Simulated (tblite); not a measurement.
**Run report: CH4ClFSn, nudged elastic band**

- system: CH4ClFSn
- method: GFN2-xTB, R-SCC (tblite 0.8.0)

The geometry comes from this level: GFN2-xTB.

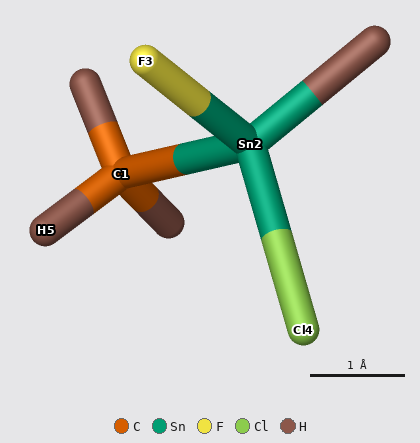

*The structure as given in the input (stick view, seen at a tilt; atoms are numbered from 1 in the order of the input). Sticks mark near contacts.*

Bond lengths as drawn: Cl–Sn 2.29 Å, C–H 1.08 to 1.09 Å, C–Sn 2.18 Å, F–Sn 1.97 Å and H–Sn 1.72 Å.

Summary:

- outcome: converged
- hardware: 1 thread of Intel Xeon @ 2.50GHz (Skylake/Cascade Lake), 189 GiB of memory available, shared host
- wall time: 2.5 s
- peak memory: 0.094 GiB

The input (calc.py):
```python
"""GFN2-xTB nudged elastic band with ASE"""
import json
import numpy as np
from ase import Atoms
from tblite.ase import TBLite
from ase.units import Debye
from ase.optimize import BFGS
from ase.mep import NEB

mol = Atoms(
    symbols=["C", "Sn", "F", "Cl", "H", "H", "H", "H"],
    positions=[
        [-0.300300, 1.197330, 0.196880],
        [0.207750, -0.849190, -0.355600],
        [1.782580, -1.252170, 0.763490],
        [-1.364780, -2.337410, 0.399980],
        [-0.491490, 1.175870, 1.265220],
        [0.533800, 1.851990, -0.024000],
        [-1.186260, 1.510850, -0.341260],
        [0.818690, -1.297280, -1.904700],
    ],
)
start = mol.get_positions()

mol.calc = TBLite(
    method="GFN2-xTB",
    charge=0,
    multiplicity=1,
    accuracy=0.1,
    verbosity=0,
)
BFGS(mol, logfile=None).run(fmax=0.01, steps=300)
end = mol.copy()
ids, moving = [7, 1, 0, 4], [4, 5, 6]
end.rotate_dihedral(*ids, 120, indices=moving)
end.calc = TBLite(method="GFN2-xTB", charge=0, accuracy=0.1, verbosity=0)
BFGS(end, logfile=None).run(fmax=0.01, steps=300)
print(f"dihedral: start {mol.get_dihedral(*ids):.1f}, end {end.get_dihedral(*ids):.1f} degrees")
images = [mol]
span = (end.get_dihedral(*ids) - mol.get_dihedral(*ids)) % 360
for n in range(1, 6):
    im = mol.copy()
    im.rotate_dihedral(*ids, span * n / 6, indices=moving)
    im.calc = TBLite(method="GFN2-xTB", accuracy=0.1, verbosity=0)
    images.append(im)
images.append(end)
neb = NEB(images, k=0.1, climb=True, method="improvedtangent", remove_rotation_and_translation=True)
opt = BFGS(neb, logfile="-")
done = opt.run(fmax=0.05, steps=100)
e = np.array([im.get_potential_energy() for im in images])
print("converged:", done)
print("image  dihedral   E - E(start)/(eV)")
for n, im in enumerate(images):
    print(f"{n:4d} {im.get_dihedral(*ids):9.1f} {(e[n] - e[0]):14.5f}")
print(f"barrier forward {(e.max() - e[0]):.5f}, backward {(e.max() - e[-1]):.5f} eV")
json.dump(dict(energy=mol.get_potential_energy(), forces=mol.get_forces().tolist(), dipole=mol.get_dipole_moment().tolist(), charges=mol.get_charges().tolist(),
               symbols=mol.get_chemical_symbols(), start=start.tolist(), final=mol.positions.tolist(), success=bool(done), scan_energies=e.tolist(), frames=[im.positions.tolist() for im in images]), open("results.json", "w"))
```

Command:
```bash
python calc.py
```

Output:
```
dihedral: start 189.2, end 308.0 degrees
      Step     Time          Energy          fmax
BFGS:    0 18:16:48     -424.605399        0.263514
BFGS:    1 18:16:48     -424.606558        0.137504
BFGS:    2 18:16:49     -424.607879        0.166348
BFGS:    3 18:16:49     -424.609358        0.174754
BFGS:    4 18:16:49     -424.609777        0.131037
BFGS:    5 18:16:49     -424.610023        0.098956
BFGS:    6 18:16:49     -424.610123        0.048087
converged: True
image  dihedral   E - E(start)/(eV)
   0     189.2        0.00000
   1     209.0        0.00114
   2     228.8        0.00248
   3     248.7        0.00276
   4     268.4        0.00178
   5     287.9        0.00076
   6     308.0        0.00014
barrier forward 0.00276, backward 0.00262 eV
```

The last band as extended XYZ (Å, eV, eV/Å):
```
8
Properties=species:S:1:pos:R:3 image=0 energy=-424.61289
C    -0.3003    1.1974    0.1969
Sn    0.2079   -0.8492   -0.3557
F     1.7825   -1.2522    0.7635
Cl   -1.3648   -2.3374    0.4000
H    -0.4915    1.1759    1.2653
H     0.5337    1.8519   -0.0240
H    -1.1863    1.5109   -0.3413
H     0.8186   -1.2973   -1.9047
8
Properties=species:S:1:pos:R:3 image=1 energy=-424.61175
C    -0.2935    1.1995    0.1953
Sn    0.2169   -0.8478   -0.3552
F     1.6927   -1.2971    0.8754
Cl   -1.4341   -2.3204    0.2501
H    -0.2210    1.2414    1.2775
H     0.4050    1.8926   -0.2570
H    -1.3056    1.4119   -0.1270
H     0.9397   -1.2802   -1.8592
8
Properties=species:S:1:pos:R:3 image=2 energy=-424.61040
C    -0.2863    1.2021    0.1951
Sn    0.2244   -0.8467   -0.3531
F     1.5950   -1.3430    0.9791
Cl   -1.4917   -2.3010    0.0953
H     0.0383    1.3285    1.2228
H     0.2231    1.9049   -0.4528
H    -1.3603    1.3207    0.1170
H     1.0574   -1.2655   -1.8032
8
Properties=species:S:1:pos:R:3 image=3 energy=-424.61012
C    -0.2778    1.2043    0.1954
Sn    0.2314   -0.8461   -0.3491
F     1.4893   -1.3894    1.0739
Cl   -1.5371   -2.2784   -0.0633
H     0.2692    1.4301    1.1044
H     0.0007    1.8877   -0.5976
H    -1.3460    1.2443    0.3736
H     1.1703   -1.2525   -1.7371
8
Properties=species:S:1:pos:R:3 image=4 energy=-424.61110
C    -0.2685    1.2060    0.1952
Sn    0.2386   -0.8460   -0.3428
F     1.3763   -1.4363    1.1598
Cl   -1.5698   -2.2514   -0.2244
H     0.4563    1.5381    0.9301
H    -0.2467    1.8425   -0.6810
H    -1.2635    1.1882    0.6250
H     1.2771   -1.2411   -1.6619
8
Properties=species:S:1:pos:R:3 image=5 energy=-424.61212
C    -0.2594    1.2074    0.1943
Sn    0.2466   -0.8464   -0.3344
F     1.2574   -1.4838    1.2368
Cl   -1.5890   -2.2195   -0.3862
H     0.5871    1.6437    0.7123
H    -0.5007    1.7738   -0.6969
H    -1.1191    1.1573    0.8531
H     1.3770   -1.2326   -1.5791
8
Properties=species:S:1:pos:R:3 image=6 energy=-424.61275
C    -0.2502    1.2104    0.1944
Sn    0.2694   -0.8406   -0.3298
F     1.1140   -1.5388    1.3099
Cl   -1.5877   -2.1672   -0.5497
H     0.6487    1.7563    0.4528
H    -0.7589    1.6814   -0.6377
H    -0.9101    1.1406    1.0536
H     1.4748   -1.2421   -1.4936
```
